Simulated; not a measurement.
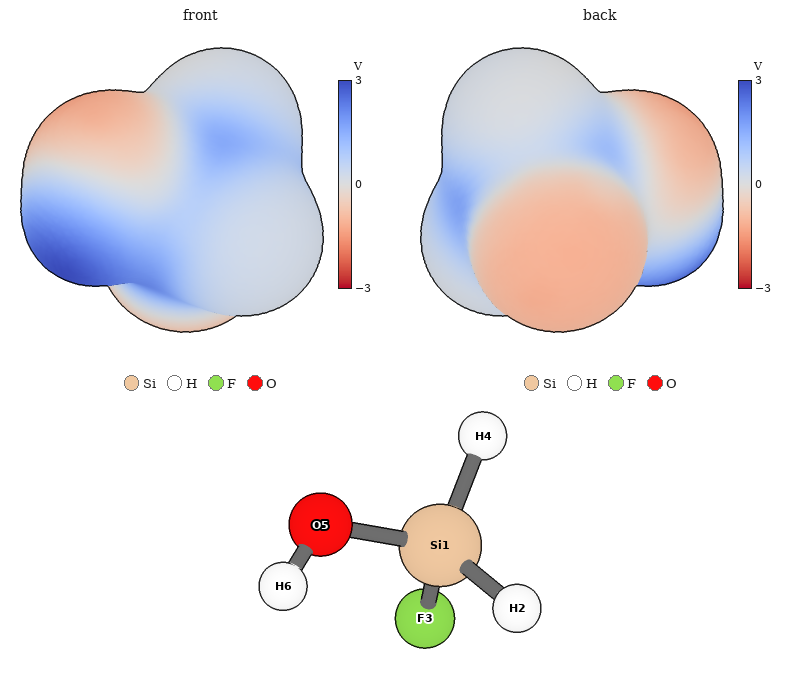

FH3OSi. The electrostatic potential painted on the density surface at 0.002 e/bohr³, seen from the front and from behind; the colour scale runs from red (negative) to blue (positive). The bare structure is drawn below in the same view.

Level of theory: RKS r2SCANh-D4/def2-SVP.

```xyz
6

Si    0.1162    0.0363    0.2190
H     0.1637    0.1236    1.7005
F     1.6368   -0.2555   -0.2578
H    -0.3496    1.2794   -0.4261
O    -0.8864   -1.1609   -0.2969
H    -0.7871   -2.0389    0.0808
```

Where is the surface potential most negative and most positive?

Answer. The most negative region (about −1.3 V) lies over O5, the most positive (about +2.9 V) over H6. O5 is a likely acceptor of a hydrogen bond.

Timing: the r2SCANh-D4/def2-SVP relaxation behind this (6 atoms in its input) took 8.4 s (wall time) on one thread of Intel Xeon 6975P-C (Granite Rapids), with a peak memory of 0.15 GiB. The host was shared, and the program was a development build.
